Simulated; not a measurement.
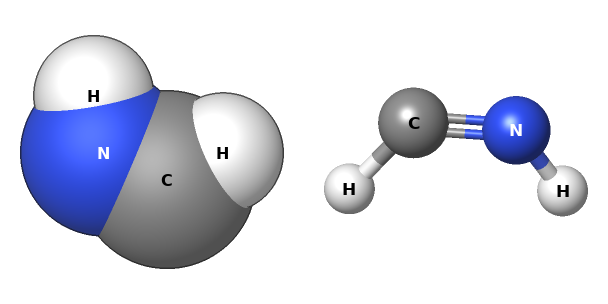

The picture comes from a calculation with the program.

The same structure drawn twice, from different directions.

State: neutral, doublet. Geometry: atoms displaced at random (about 0.06 Å) from a stationary point of PBE0-D4.

Q: Give the formula.

A: CH2N, 4 atoms: 1 carbon, 2 hydrogen and 1 nitrogen.

Q: What is its SMILES?

A: [H]/[C]=N\[H]

Q: How many bonds of each kind are drawn?

A: 1 C–N, 1 C–H, 1 N–H.

The PBE-D4/def2-TZVPP run behind this (4 atoms in its input) took 0.7 s of wall time on 2 threads (processor not recorded). The program was a development build.
